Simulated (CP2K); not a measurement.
# C2H6AlF (SMILES [CH3][Al]([CH3])[F]) at AM1

Aim: the vertical singlet–triplet gap of C2H6AlF at AM1, from 2 runs. 

The results are computed with CP2K 2026.2.

6 further runs of the same task are left out: 1 that didn't finish, 5 set aside as unsound or not needed.

**1. The system as given**

The species is C2H6AlF (10 atoms), meant as a singlet with charge 0. SMILES: `[CH3][Al]([CH3])[F]`. Geometry: relaxed at PBE0-D4/def2-TZVP.

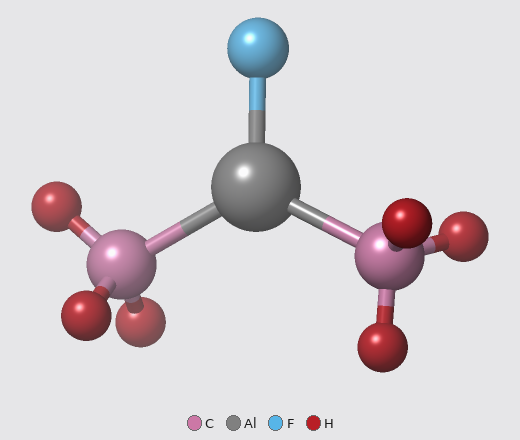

Viewed from a chosen angle; carbon pink, aluminium grey, fluorine blue, hydrogen red.

**2. The energy at AM1**

Input file molecule.xyz:

```xyz
10

C     -0.566700     1.412600    -0.858500
Al    -0.288600    -0.445300    -0.364300
C      0.794700    -1.093100     1.112200
F     -1.047300    -1.600600    -1.281300
H     -1.184400     1.517100    -1.752900
H     -1.054000     1.963400    -0.046800
H      0.387100     1.917300    -1.043800
H      0.189400    -1.676700     1.813200
H      1.269800    -0.283800     1.672000
H      1.583200    -1.762300     0.753400
```

Input file job.inp:

```
&force_eval
  method Quickstep
  &dft
    charge 0
    multiplicity 1
    ! Quickstep
    &qs
      method AM1
      eps_default 1.0E-10
      &se
        &coulomb
          cutoff [angstrom] 50
          rc_range [angstrom] 0
        &end coulomb
        &exchange
          cutoff [angstrom] 50
          rc_range [angstrom] 0
        &end exchange
      &end se
    &end qs
    &poisson
      periodic NONE
      poisson_solver ANALYTIC
    &end poisson
    &scf
      scf_guess ATOMIC
      eps_scf 1.0E-06
      max_scf 100
      added_mos 4
      &diagonalization
        algorithm STANDARD
      &end diagonalization
      &mixing
        method DIRECT_P_MIXING
        alpha 0.4
      &end mixing
    &end scf
    ! extra output
    &print
      &moments
        periodic F
        reference COM
        max_moment 1
      &end moments
      &mo ON
        energies T
        occupation_numbers T
        ndigits 6
        &each
          qs_scf 0
        &end each
        add_last NUMERIC
      &end mo
      &hirshfeld OFF
      &end hirshfeld
    &end print
  &end dft
  ! atoms, cell and kinds
  &subsys
    ! vacuum box
    &cell
      abc [angstrom] 14.8 15.7 15.6
      periodic NONE
    &end cell
    &topology
      coord_file_name molecule.xyz
      coord_file_format XYZ
      &center_coordinates
      &end center_coordinates
    &end topology
  &end subsys
&end force_eval

&global
  project_name job
  run_type ENERGY
  print_level MEDIUM
&end global
```

Started as:

```console
$ OMP_NUM_THREADS=1 cp2k.psmp -i job.inp -o job.out
```

The log of the run:

```text
CP2K| version string:                                       CP2K version 2026.2
[...]
 GLOBAL| Method name                                                        CP2K
[...]
 GLOBAL| Run type                                                         ENERGY
[...]
                             - Atoms:                                         10
[...]
                             - Spherical basis functions:                     22
[...]
 Number of electrons:                                                         24
[...]
     1 P_Mix/Diag. 0.40E+00    0.0     0.74377528       -26.4220764763 -2.64E+01
[...]
    15 DIIS/Diag.  0.30E-06    0.0     0.00000082       -32.1819065108 -7.09E-12
  *** SCF run converged in    15 steps ***
  Core-core repulsion energy [eV]:                           1258.14014878538228
  Core Hamiltonian energy [eV]:                             -1418.65287316441686
  Two-electron integral energy [eV]:                        -1430.40297384223118
  Electronic energy [eV]:                                   -2133.85436008553233
  Total energy [eV]:                                         -875.71421130015005
  Atomic reference energy [eV]:                               871.36482889017589
  Heat of formation [kcal/mol]:                              -100.29914905111303
[...]
 SE_DIPOLE| Moment [Debye]         -0.65890712      -0.97923737      -0.80514145
 SE_DIPOLE| Derivative [a.u.]       0.00000000       0.00000000       0.00000000
 ENERGY| Total FORCE_EVAL ( QS ) energy [hartree]            -32.181906510761891
[...]
```

It took 1.1 s on 1 thread of Intel Xeon at 2.70GHz, shared host; peak memory 0.19 GiB.

**3. The triplet**

molecule.xyz is that of step 2.

Input file run.inp:

```
&force_eval
  method QUICKSTEP
  &dft
    multiplicity 3
    uks T
    &qs
      method AM1
      eps_default 1.0E-10
      &se
        &coulomb
          cutoff [angstrom] 50
          rc_range [angstrom] 0
        &end coulomb
        &exchange
          cutoff [angstrom] 50
          rc_range [angstrom] 0
        &end exchange
      &end se
    &end qs
    &poisson
      periodic NONE
      poisson_solver ANALYTIC
    &end poisson
    &scf
      scf_guess ATOMIC
      eps_scf 1.0E-06
      max_scf 100
      added_mos 4
      &diagonalization
        algorithm STANDARD
      &end diagonalization
      &mixing
        method DIRECT_P_MIXING
        alpha 0.4
      &end mixing
    &end scf
    &print
      &moments
        periodic F
        reference COM
        max_moment 1
      &end moments
      &mo ON
        energies T
        occupation_numbers T
        ndigits 6
        &each
          qs_scf 0
        &end each
        add_last NUMERIC
      &end mo
      &hirshfeld OFF
      &end hirshfeld
    &end print
  &end dft
  &subsys
    &cell
      abc 14.8 15.7 15.6
      periodic NONE
    &end cell
    &topology
      coord_file_name molecule.xyz
      coord_file_format XYZ
      &center_coordinates
      &end center_coordinates
    &end topology
  &end subsys
&end force_eval

&global
  project run
  run_type ENERGY
  print_level MEDIUM
&end global
```

Started as:

```console
$ OMP_NUM_THREADS=1 cp2k.psmp run.inp > run.out
```

The log of the run:

```text
CP2K| version string:                                       CP2K version 2026.2
[...]
 GLOBAL| Method name                                                        CP2K
[...]
 GLOBAL| Run type                                                         ENERGY
[...]
                             - Atoms:                                         10
[...]
                             - Spherical basis functions:                     22
[...]
 Number of electrons:                                                         13
[...]
     1 P_Mix/Diag. 0.40E+00    0.0     0.61129984       -26.4220764763 -2.64E+01
[...]
    29 DIIS/Diag.  0.82E-06    0.0     0.00000071       -32.0259789219 -2.31E-11
  *** SCF run converged in    29 steps ***
  Core-core repulsion energy [eV]:                           1258.14014878538228
  Core Hamiltonian energy [eV]:                             -1411.98212373178239
  Two-electron integral energy [eV]:                        -1435.25846175818242
  Electronic energy [eV]:                                   -2129.61135461087360
  Total energy [eV]:                                         -871.47120582549110
  Atomic reference energy [eV]:                               871.36482889017589
  Heat of formation [kcal/mol]:                                -2.45311059940723
[...]
 SE_DIPOLE| Moment [Debye]         -0.38177959      -0.65343184      -0.61806305
 SE_DIPOLE| Derivative [a.u.]       0.00000000       0.00000000       0.00000000
 ENERGY| Total FORCE_EVAL ( QS ) energy [hartree]            -32.025978921888580
[...]
```

It took 1.4 s on 1 thread of Intel Xeon at 2.70GHz, shared host; peak memory 0.19 GiB.

**4. What came out**

Level: AM1.

| quantity | value |
| --- | --- |
| singlet: total energy | -32.18191 Eh |
| singlet: dipole moment | 1.43 D |
| singlet: HOMO energy | -10.37 eV |
| singlet: LUMO energy | -0.26 eV |
| singlet: HOMO–LUMO gap | 10.11 eV |
| singlet: heat of formation | -100.3 kcal/mol |
| triplet: total energy | -32.02598 Eh |
| triplet: dipole moment | 0.98 D |
| triplet: HOMO energy (highest over α and β) | -6.05 eV |
| triplet: LUMO energy (lowest over α and β) | -3.16 eV |
| triplet: heat of formation | -2.5 kcal/mol |
| vertical energy of the triplet above the singlet | 4.243 eV |

In words: At this shape the triplet lies 4.24 eV (98 kcal/mol) above the singlet.
